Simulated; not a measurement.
# YP (model cell, started as wurtzite): phonon inputs changed

Aim: a phonon run on YP (model cell, started as wurtzite) at the usual settings, then tests of other inputs against it.

Program: an electronic-structure code. Level of theory: DFT PBEsol, scalar-relativistic, plane waves, PAW. Results are calculated unless marked as measured.

The structure was built from a prototype and need not be the compound's stable phase.

## 1. Starting point

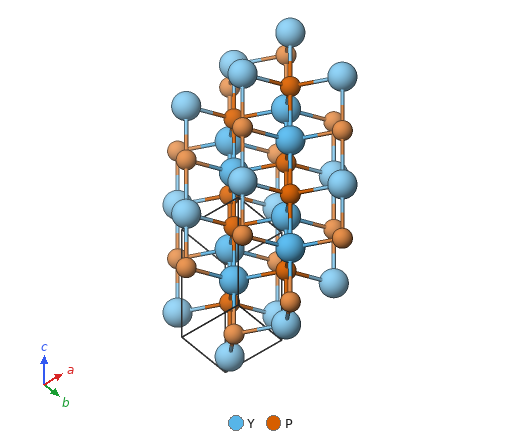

Start, viewed from a free direction; yttrium blue, phosphorus orange. 2×1×2 cells are drawn. Some periodic images of atoms are drawn too.

## 2. The dispersion

The cell comes from relaxations at this level that are not shown. The mesh has a single point along some directions, so zone-edge points there are not solved. Linear response on a 2×2×1 q mesh gives force constants as far as a supercell of that size would.

File input.yaml:

```yaml
crystal:
  lattice:
    - [4.7464686922, -3.1321e-06, 0.0]
    - [-2.3732316337, 4.1105640318, 0.0]
    - [0.0, 0.0, 5.5454085333]
  atoms:
    - { symbol: "Y", position: [0.3333333333, 0.6666666667, -0.0625] }
    - { symbol: "Y", position: [0.6666666667, 0.3333333333, 0.4375] }
    - { symbol: P, position: [0.3333333333, 0.6666666667, 0.4375] }
    - { symbol: P, position: [0.6666666667, 0.3333333333, 0.9375] }
kpoints:
  mp_grid: { grid: [10, 10, 8] }
hamiltonian:
  xc: pbesol
scf:
  occupations: { method: methfessel_paxton, width: 0.15 }
output:
  eigenvalues: true
phonons:
  method: dfpt
  qmesh: [2, 2, 1]
  temperatures: { t_max: 1000, t_step: 50 }
  qpath:
    path:
      - [[0.0, 0.0, 0.0], [0.5, 0.0, 0.0], [0.33333333, 0.33333333, 0.0], [0.0, 0.0, 0.0], [0.0, 0.0, 0.5], [0.5, 0.0, 0.5], [0.33333333, 0.33333333, 0.5], [0.0, 0.0, 0.5]]
      - [[0.5, 0.0, 0.5], [0.5, 0.0, 0.0]]
      - [[0.33333333, 0.33333333, 0.5], [0.33333333, 0.33333333, 0.0]]
    npoints: 10
```

Started as:

```bash
$ dft run input.yaml --threads 4 --pin off --max-ram 7168MiB --backend cpu --events-out ev --progress --plain --runs-dir out
```

Numbers of over 12 decimals in the logs are rounded to 6 here.

What it wrote:

```text
Engine: dft, aarch64-unknown-linux-gnu
Pseudopotentials: kind: paw
Pseudopotential: Y, paw, valence charge 11, recommended cutoff 420 eV (normal), Y.paw
Pseudopotential: P, paw, valence charge 5, recommended cutoff 420 eV (normal), P.paw
Functional definition: PBEsol
  exchange = pbesol_x
  correlation = pbesol_c
Crystal: 4 atoms, lattice volume = 108.195 Å³
Basis set: ecut = 420 eV, 2077 PW (Γ), exchange–correlation on 64×64×80 points (8 copies of the dense FFT grid, shifted against one another)
Bands: 20, of which v1, the nominal top of the filled ones, is band 16 counted from 1 (15 counted from 0)
Symmetry: 24 space group operations
k-points: 70 of 800
Non-local potential: Y, projectors of the file, l = 0: 3, l = 1: 2, l = 2: 2, l = 3: 1
Non-local potential: P, projectors of the file, l = 0: 2, l = 1: 2, l = 2: 2
PAW form: soft (Blöchl's): semilocal exchange-correlation on the pseudo side does not see the compensation charge
PAW frozen core: Y, regenerated for the run's functional, and the local potential with it (the file was generated under x = pbe(κ = 0.804, μ = 0.219515), c = pbe(β = 0.066725))
PAW frozen core: P, regenerated for the run's functional, and the local potential with it (the file was generated under x = pbe(κ = 0.804, μ = 0.219515), c = pbe(β = 0.066725))
PAW one-centre angular grid: Y, 590 points (default); XC on 64 Gauss nodes
PAW one-centre angular grid: P, 110 points (default); XC on 64 Gauss nodes
Initial density: superposition of atomic densities (neutral atoms: chi_scale 0, normalization atom), corrected by the library's trained network
Initial wavefunctions: pseudopotential atomic-orbital guess
Functional: x = pbesol(κ = 0.804, μ = 0.123457), c = pbesol(β = 0.046)
SCF iter   1: F=—  HF=-9075.803753 eV  |F-HF|=—  |Δ(HF+E_count)|=         —  Δρ=3.87e-3  dr2=2.99e-2  ethr=1.77e-3  ⟨swp⟩=6.2  Hψ=7526  notcnv=0
preconditioner: auto → Resta (q_TF=auto, 2.227 Å⁻¹)  ε∞=6.6  [insulator: Δε(μ)=0.143 eV  Ē_g=6.056 eV  σ=0.150 eV  W_gap=0.70  n_scr=20 (ndim 8)  ℏωp=14.3 eV  f_vac=0.025  D(μ)=0.14/eV (n_scr^D=0)  ε∞_Penn≈6.6]
SCF iter   2: F=—  HF=-9075.796652 eV  |F-HF|=—  |Δ(HF+E_count)|=   7.10e-3  S|Δr|=    0.00e0  Δρ=1.65e-3  dr2=4.19e-3  ethr=9.35e-5  ⟨swp⟩=2.3  Hψ=2418  notcnv=0
SCF iter   3: F=—  HF=-9075.796337 eV  |F-HF|=—  |Δ(HF+E_count)|=   3.15e-4  S|Δr|=    0.00e0  Δρ=4.85e-4  dr2=2.95e-4  ethr=1.31e-5  ⟨swp⟩=2.0  Hψ=1947  notcnv=0
SCF iter   4: F=—  HF=-9075.796446 eV  |F-HF|=—  |Δ(HF+E_count)|=   1.09e-4  S|Δr|=    0.00e0  Δρ=8.16e-5  dr2=1.03e-5  ethr=9.23e-7  ⟨swp⟩=2.1  Hψ=1869  notcnv=0
SCF iter   5: F=—  HF=-9075.796455 eV  |F-HF|=—  |Δ(HF+E_count)|=   9.21e-6  S|Δr|=    0.00e0  Δρ=2.10e-5  dr2=1.12e-6  ethr=3.21e-8  ⟨swp⟩=2.1  Hψ=1807  notcnv=0
SCF iter   6: F=—  HF=-9075.796456 eV  |F-HF|=—  |Δ(HF+E_count)|=   7.25e-7  S|Δr|=    0.00e0  Δρ=7.55e-6  dr2=1.08e-7  ethr=3.51e-9  ⟨swp⟩=2.0  Hψ=1866  notcnv=0
SCF iter   7: F=—  HF=-9075.796456 eV  |F-HF|=—  |Δ(HF+E_count)|=   3.11e-8  S|Δr|=    0.00e0  Δρ=1.24e-6  dr2=2.15e-9  ethr=3.36e-10  ⟨swp⟩=2.4  Hψ=2121  notcnv=0
SCF iter   8: F=—  HF=-9075.796456 eV  |F-HF|=—  |Δ(HF+E_count)|=   1.08e-9  S|Δr|=    0.00e0  Δρ=2.34e-7  dr2=6.79e-11  ethr=6.73e-12  ⟨swp⟩=2.1  Hψ=1964  notcnv=0
SCF iter   9: F=-9075.796456 eV  HF=-9075.796456 eV  |F-HF|=5.46e-12  |Δ(HF+E_count)|=  1.27e-10  S|Δr|=    0.00e0  Δρ=5.03e-8  dr2=3.30e-12  ethr=1.00e-12  ⟨swp⟩=8.0  Hψ=7533  notcnv=0
SCF 1 converged in 9 iterations: F = -9075.796456 eV  dr2 = 3.30e-12
  greatest PAW one-centre occupation: 0.993 electrons in one spin orbital (limit 2), on the Y atom at site 1 (counted from 0), in its partial waves of l = 0
phonons: the bands overlap, so this run is a metal and interpolates without the dipole-dipole term. If the crystal is really an insulator or semiconductor, its LO-TO splitting is missing
NSCF: frozen V_eff on 70 k-points
WARN: eigensolver did not converge in 5 slots of this pass, the one above among them; of largest residual over every band (k=31): 1 band(s) unlocked (lowest unlocked band 19, counted from 0; max residual 1.54e-2 eV among the unlocked bands, 1.54e-2 eV over every band); of lowest unlocked band (k=16): band 19
NSCF: frozen V_eff on 260 k-points
DFPT response loops at q = (0, 0, 0) (fractional): preconditioner auto → Kerker (q_TF=auto, 2.227 Å⁻¹) (partly filled bands, converged f_vac=0.012); β = 1.00, the filter's whole step (`scf.mixing.beta` (0.50) is not read by the response loops under this deck's `scf.mixing.preconditioner`; to damp them name `kerker` or `kerker_dos`, under which they read `scf.mixing.beta`, and type it under 1.00, their step now; both keys bind the ground state too); Broyden in place of MSR1
NSCF: frozen V_eff on 520 k-points
DFPT response loops at q = (0, -0.5, 0) (fractional): mixed as the last ones told, above
SCF converged after 9 iterations
Stability not checked: this state was not tested for a lower state beside it, because cold or Methfessel-Paxton smearing, or corrected tetrahedra, fill the levels in a way that the test cannot read (fill_not_monotonic; see scf.lower_state_search)
Free energy (F): -9075.796456 eV
Harris-Foulkes:  -9075.796456 eV  (|F-HF|=5.46e-12)
Internal energy: -9075.796595 eV  (E = F + TS)
E sigma→0 (E₀):  -9075.796490 eV
Entropy (-TS):   0.000139 eV (0.035 meV/atom)
Fermi energy:    7.341926 eV
--- Per-component energies (eV) ---
  E_band       = -261.216620
  E_kinetic    = 752.311913
  E_local      = -1597.285102  (includes V_loc(G=0)·N_el)
  E_nonlocal   = 171.622966
  E_hartree    = 528.592185
  E_xc         = -467.586881
  E_vxc        = -520.469937  (∫ρ·V_xc dr)
  E_paw        = -6655.323045  (= ΣΔE_a)
  E_vpaw       = -124.580863  (= ΣTr[D̂ρ^β])
  E_aug_tail   = 0.000011  (compensation charges beyond the density's cutoff)
  E_ewald      = -1808.518379
  E_core_change = 0.389738  (= ΣΔE_core)
  E_smearing   = 0.000139  (= −TS)
  E_closure    = -0.000000  (closes the sum)
  Σ components = -9075.796456   (vs F -9075.796456, Δ=0.00e0)
--- Band table (eV; the first three rows and the last of 70) ---
  k-point 0: bands = [... 12 lower, 5.1947, 5.4416, 5.4416, 7.7901, 8.4996, 8.4996, 9.0304, 10.6060]
  k-point 1: bands = [... 12 lower, 5.1721, 5.3829, 5.3829, 7.1395, 8.6894, 8.6894, 9.1801, 11.1653]
  k-point 2: bands = [... 12 lower, 5.1204, 5.2552, 5.2552, 6.1004, 9.1997, 9.1997, 9.4338, 11.3807]
  k-point 69: bands = [... 12 lower, 5.3181, 5.3181, 5.7755, 5.7755, 8.7288, 8.7288, 10.7248, 10.7248]
--- Phonons (Γ-DFPT): 4 representative perturbations + reference (Σ response iterations 12) ---
  ASR residual: 2.667e-5 → 0.000e0 eV/Å²; symmetrization residual: 7.320e-6 eV/Å²
  ASR residual per site (eV/Å²): 9.10e-6 9.10e-6 2.67e-5 2.67e-5
  Γ frequencies (cm⁻¹): 0.00 0.00 0.00 121.67 121.67 148.61 233.51 271.88 271.88 277.91 277.91 290.02
--- Phonons (arbitrary-q DFPT): 2 irreducible q on the 2×2×1 mesh ---
  q = [0.0000, 0.0000, 0.0000] (star 1, of the zone-centre solve; hermiticity 1.97e-6, symmetrization 3.74e-8): -0.00 -0.00 0.00 121.67 121.67 148.61 233.51 271.88 271.88 277.91 277.91 290.02
  q = [0.0000, -0.5000, 0.0000] (star 3, 6 solved perturbations in 1350 linear systems a pass and spin channel, the states on 260 of 800 k-point pairs; hermiticity 2.40e-5, symmetrization 6.10e-6): 25.24 93.00 125.92 131.26 155.40 175.42 256.89 270.33 279.22 280.25 282.92 284.34
  sum rule: each row above includes the acoustic sum rule's correction from the zone centre's row sums; it moved no ω² by more than (0.48 cm⁻¹)²
  mesh force constants: q→R imaginary residual 1.18e-17; ASR residual 2.667e-5 → 0.000e0 eV/Å²; symmetrization residual 9.770e-15 eV/Å²
  interpolated dispersion: 93 rows × 12 modes
  density of states and harmonic sums: on the 16×16×11 q-mesh, interpolated from the force constants of a 2×2×1 supercell (no non-analytic term)
  largest difference from the sums on the solved wave vectors: F 8.09e-2 eV, S 1.45e-4 and C_V 6.45e-5 eV/K
  zero-point energy: 0.146358 eV/cell   skipped modes (ω ≤ 0): 3   left out of the sums: 8.88e-5 of the cell's modes: C_V's classical limit lies that fraction below 3 k_B per atom; for a crystal, a wire or a layer, F and S can be off by more, and a phonons.interpolated_qmesh denser along its periods is the remedy for the sampling
```

The job ended after 88 s (4 threads of Arm Neoverse V2, shared host; peak memory 1.5 GiB).

Numbers from this step:

| Property | Result |
| --- | --- |
| volume per atom | 27.05 Å³ |
| gap on the k-mesh | 0 eV |
| sum-rule residual before enforcement | 2.67e-5 eV/Å² |
| point group | 6/mmm |
| highest optical mode at the zone centre (no LO-TO term) | 290.0 cm⁻¹ |
| lowest optical zone-centre mode | 121.7 cm⁻¹ |
| lowest mode on the q mesh (acoustic modes at Γ apart) | 25.24 cm⁻¹ |
| highest frequency at a solved wavevector (no LO-TO term at Γ) | 290.0 cm⁻¹ |

Frequencies (cm⁻¹) solved at each irreducible wavevector; negative means imaginary. Frequencies by wavevector, by row:

```tsv
q in reciprocal lattice units	star	mode 1	mode 2	mode 3	mode 4	mode 10	mode 11	mode 12
0 0 0	1	0	0	0	121.7	277.9	277.9	290
0 -0.5 0	3	25.2	93	125.9	131.3	280.2	282.9	284.3
```

Symmetry leaves 2 wavevectors to solve. The lowest mode among them, the acoustic zeros apart, lies at q = (0, -0.5, 0) and is real, 25.2 cm⁻¹.

## 3. Test: Fermi-Dirac smearing 0.025 eV

The change under test: Fermi-Dirac smearing 0.025 eV. Smearing changes how the states near the Fermi level or the gap screen a displacement.

Changes to input.yaml since step 2:

```diff
@@ -15,3 +15,3 @@
 scf:
-  occupations: { method: methfessel_paxton, width: 0.15 }
+  occupations: { method: fermi_dirac, width: 0.025 }
 output:
```

What it wrote:

```text
[...]
Crystal: 4 atoms, lattice volume = 108.195 Å³
Basis set: ecut = 420 eV, 2077 PW (Γ), exchange–correlation on 64×64×80 points (8 copies of the dense FFT grid, shifted against one another)
Bands: 20, of which v1, the nominal top of the filled ones, is band 16 counted from 1 (15 counted from 0)
Symmetry: 24 space group operations
k-points: 70 of 800
[...]
SCF iter   1: F=—  HF=-9075.804090 eV  |F-HF|=—  |Δ(HF+E_count)|=         —  Δρ=3.88e-3  dr2=3.00e-2  ethr=1.77e-3  ⟨swp⟩=6.6  Hψ=7757  notcnv=0
[...]
SCF iter   9: F=-9075.796744 eV  HF=-9075.796744 eV  |F-HF|=5.46e-12  |Δ(HF+E_count)|=  1.11e-10  Δρ=4.88e-8  dr2=3.05e-12  ethr=1.00e-12  ⟨swp⟩=7.2  Hψ=7176  notcnv=0
the search or the solves at the SCF's close seem to have found levels that the self-consistency loop had missed (the run counts 1). By its estimate they hold under 1e-12 electrons; where the run keeps them, the occupations were computed again with them
SCF 1 converged in 9 iterations: F = -9075.796744 eV  dr2 = 3.05e-12
[...]
NSCF: frozen V_eff on 70 k-points
[...]
SCF converged after 9 iterations
Free energy (F): -9075.796744 eV
[...]
Internal energy: -9075.796489 eV  (E = F + TS)
E sigma→0 (E₀):  -9075.796617 eV
Entropy (-TS):   -0.000255 eV (-0.064 meV/atom)
Fermi energy:    7.352401 eV
[...]
--- Band table (eV; the first three rows and the last of 70) ---
  k-point 0: bands = [... 12 lower, 5.1946, 5.4415, 5.4415, 7.7899, 8.4996, 8.4996, 9.0304, 10.6059]
  k-point 1: bands = [... 12 lower, 5.1720, 5.3828, 5.3828, 7.1393, 8.6894, 8.6894, 9.1801, 11.1653]
  k-point 2: bands = [... 12 lower, 5.1203, 5.2551, 5.2551, 6.1002, 9.1997, 9.1997, 9.4338, 11.3807]
  k-point 69: bands = [... 12 lower, 5.3180, 5.3180, 5.7754, 5.7754, 8.7288, 8.7288, 10.7248, 10.7248]
[...]
ASR residual: 2.618e-5 → 0.000e0 eV/Å²; symmetrization residual: 6.618e-6 eV/Å²
  ASR residual per site (eV/Å²): 1.18e-5 1.18e-5 2.62e-5 2.62e-5
[...]
--- Phonons (arbitrary-q DFPT): 2 irreducible q on the 2×2×1 mesh ---
[...]
interpolated dispersion: 93 rows × 12 modes
[...]
```

Wall time 88 s (4 threads); peak memory 1.5 GiB; 5.7 min of CPU time.

This step gave:

```yaml
sum_rule_residual_before_enforcement: 2.62e-5 eV/Å²
```

Frequencies (cm⁻¹) solved at each irreducible wavevector; negative means imaginary. Frequencies by wavevector, by row:

```tsv
q in reciprocal lattice units	star	mode 1	mode 2	mode 3	mode 4	mode 10	mode 11	mode 12
0 0 0	1	0	0	0	121.7	278	278	290
0 -0.5 0	3	25.2	93	125.9	131.3	280.2	283	284.3
```

Patterns of degenerate modes are one choice out of their space. The modes at Γ (shares of kinetic energy by element, %):

```tsv
mode	frequency (cm⁻¹)	symmetry	Y %	P %
1	0.0	acoustic	74	26
2	0.0	acoustic	74	26
3	0.0	acoustic	74	26
4	121.7	E2g	82	18
5	121.7	E2g	82	18
6	148.6	B1g	87	13
7	234.2	A2u	26	74
8	272.1	E2g	18	82
9	272.1	E2g	18	82
10	278.0	E1u	26	74
11	278.0	E1u	26	74
12	290.0	B1g	13	87
```

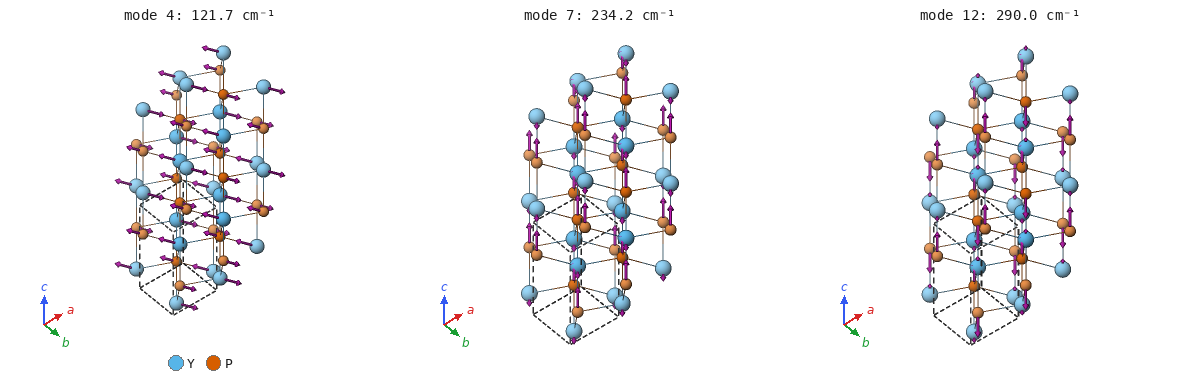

Displacement patterns of modes 4, 7 and 12 at Γ; arrows are exaggerated. 2×1×2 cells are drawn. Some periodic images of atoms are drawn too.

With Fermi-Dirac smearing 0.025 eV the modes on the same q mesh, paired by rank, move by up to 0.6 cm⁻¹.

(Continued in part 2 of 2.)

[Logs are printed without paths, hosts, clocks, repeated set-up lines and the standing remarks that a program may print on its own settings, such as how far it seeks lower states.]

[Hosts, paths, dates, database ids (printed as entryN), source tags and the programs' standing remarks are cut or masked in the printed files.]
